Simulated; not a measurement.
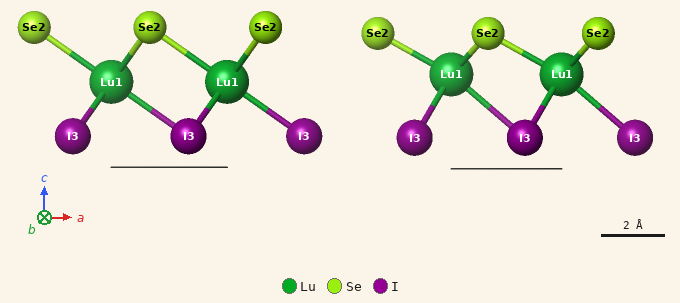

Two geometries of a slab of composition LuSeI (coarse preliminary run), drawn at one scale. One is the start of a relaxation, the other its converged end. The picture is a ball-and-stick view of the cell of the calculation, outlined in the plane, without the vacuum, seen along the b axis.

The calculation used an electronic-structure code, DFT PBE+D3(BJ), scalar-relativistic, plane waves, PAW. Settings: plane-wave cutoff 420 eV; k-point mesh 6 × 6 × 1; occupations gaussian; smearing width 0.1 eV; no spin polarisation; cell and atoms relaxed; force threshold 0.05 eV/Å; at most 80 steps.

Question: Which geometry has the lower energy?

Answer: The right one is the relaxed one. The atom that moves furthest relative to the cell and the layer's centre is Lu1 (0.24 Å along the normal (+c)). Largest moves by element: Lu 0.24 Å, Se 0.19 Å, I 0.05 Å. In the plane the drawn cell goes a 4.301 → 4.096 Å (−4.7 %), b 4.301 → 4.096 Å (−4.7 %). Some distances before and after: Lu1–Se2 3.038 → 2.709 Å, Lu1–I3 3.038 → 3.122 Å. Bond angles that change, for instance: Se2–Lu1–I3 180.0° → 168.4°, Lu1–Se2–Lu1 90.1° → 98.2°, Se2–Lu1–Se2 90.1° → 98.2°. After 4 accepted moves (5 points after the start) the energy has fallen by 0.965 eV per cell of the calculation. Largest force component: 3.4 eV/Å at the start, 0.03 eV/Å at the end. At 1 point the geometry stayed and the basis and grid were re-selected for the new cell (energy shift of 1.2 meV per cell of the calculation at most each time).

Time and hardware: the PBE+D3(BJ) cell relaxation behind this (3 atoms in its input) took 29 s (wall time) on 4 threads of Arm Neoverse V1, with a peak memory of 0.87 GiB. Command: `dft run input.yaml --threads 4 --pin off --max-ram 10240MiB --backend cpu --events-out ev --progress --plain --runs-dir out`. The host was shared, so the time is rough. The program was a development build.
